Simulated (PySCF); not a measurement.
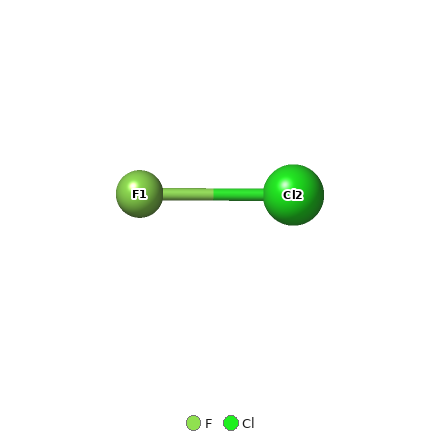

ClF. Vertical core-electron binding energies by ΔSCF (SCAN, pcX-3 on the ionised atom, pcseg-2 elsewhere, spin-free X2C; PySCF, at a PBE0-D3(BJ)/def2-TZVP geometry (no frequency check)), gas phase, against the vacuum level. One atom of each kind was ionised; within a panel, areas follow the number of like atoms and 2j + 1 (2p levels are split by first-order spin-orbit coupling, an approximation), each panel is scaled alone, Gaussians of 0.8 eV full width. Only the regions named are shown.

> Predict the Cl 2p, Cl 1s and F 1s photoelectron lines.

| level | atoms | binding energy (eV) |
| --- | --- | --- |
| Cl 2p1/2 | Cl2 | 211.0 |
| Cl 2p3/2 | Cl2 | 209.4 |
| Cl 1s | Cl2 | 2832.2 |
| F 1s | F1 | 694.3 |

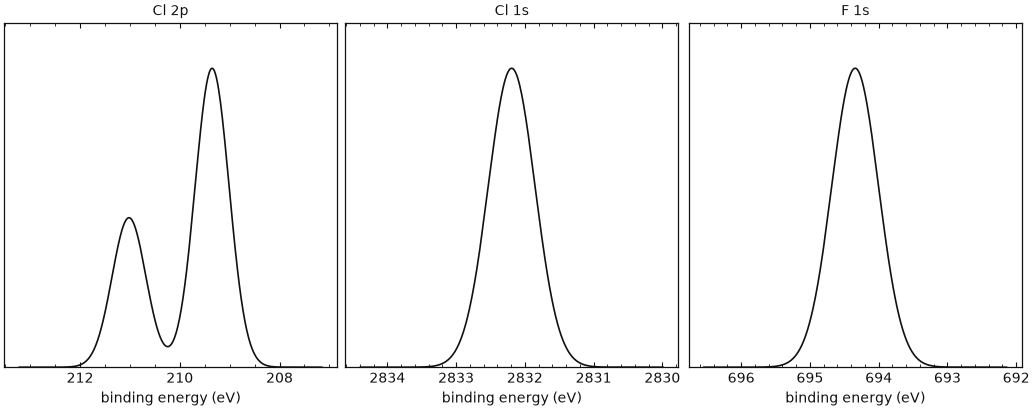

Cost: the PySCF run behind this (2 atoms in its input) took 4.7 s of wall time on one thread of Arm Neoverse V2, with a peak memory of 0.38 GiB. The host was shared with other jobs, which can slow a run.
